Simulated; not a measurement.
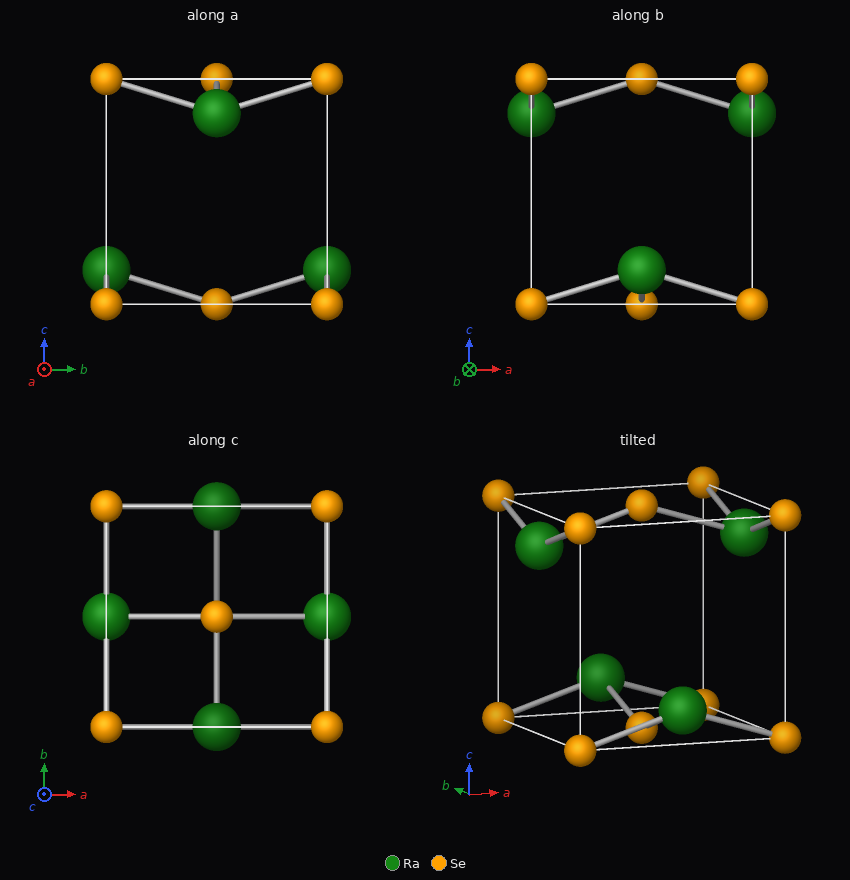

Drawn in the ball-and-stick manner and seen along the a axis, along the b axis, along the c axis and slightly off an axis. Thin lines show the conventional unit cell, with boundary atoms drawn in all their periodic places.

Lattice parameters: a = 6.179 Å, b = 6.179 Å, c = 6.306 Å, α = 90.00°, β = 90.00°, γ = 90.00°. Put a along x and b in the xy plane.

> Convert the drawing into a POSCAR file, with free fractional coordinates to two decimals.

```
Ra Se
1.0
     6.179    0.000    0.000
     0.000    6.179    0.000
     0.000    0.000    6.306
Ra Se
2 2
Direct
  0.50 0.00 0.15
  0.00 0.50 0.85
  0.00 0.00 0.00
  0.50 0.50 0.00
```

It derives from a structure type filled with these elements by a generator (whether the compound takes this form wasn't checked). It was relaxed at fixed volume with DFT PBEsol, scalar-relativistic, plane waves, PAW.

Cost: the PBEsol fixed-volume relaxation behind this (4 atoms in its input) took 29 s (wall time) on 4 threads (processor not recorded). The program was a development build.
